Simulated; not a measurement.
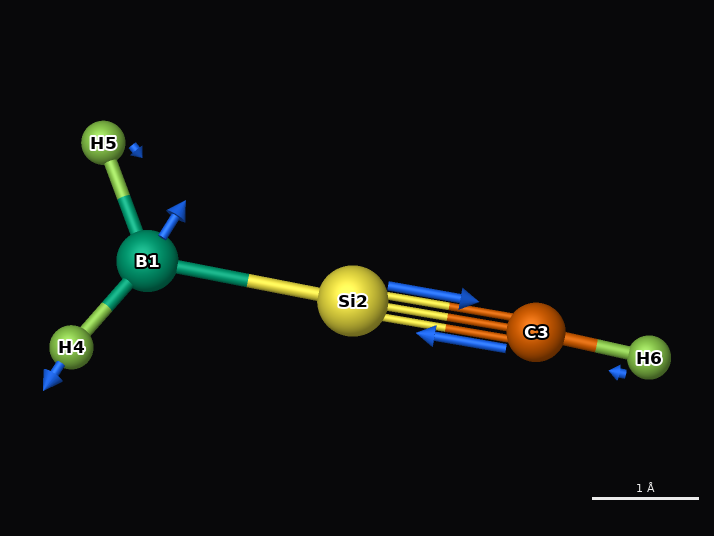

Arrows show the forces on the atoms, 0.2 Å of arrow for 1 eV/Å; forces under a tenth of the largest aren't drawn. Level of theory: r2SCAN-D4/def2-TZVPP.

Which bond do the forces act along most?

Si2–C3, now 1.761 Å: the forces pull its atoms together, so a first step downhill shortens it.

List the force components in the frame of the picture (x right, y up, z towards the viewer), in eV/Å.

```csv
atom,Fx,Fy,Fz
B1,1.12,1.78,−0.35
Si2,4.34,−0.77,−0.08
C3,−4.29,0.74,−0.09
H4,−0.85,−1.31,0.37
H5,0.49,−0.61,0.03
H6,−0.81,0.17,0.11
```

The r2SCAN-D4/def2-TZVPP run behind this (6 atoms in its input) took 2 s of wall time on 4 threads (processor not recorded). The program was a development build.
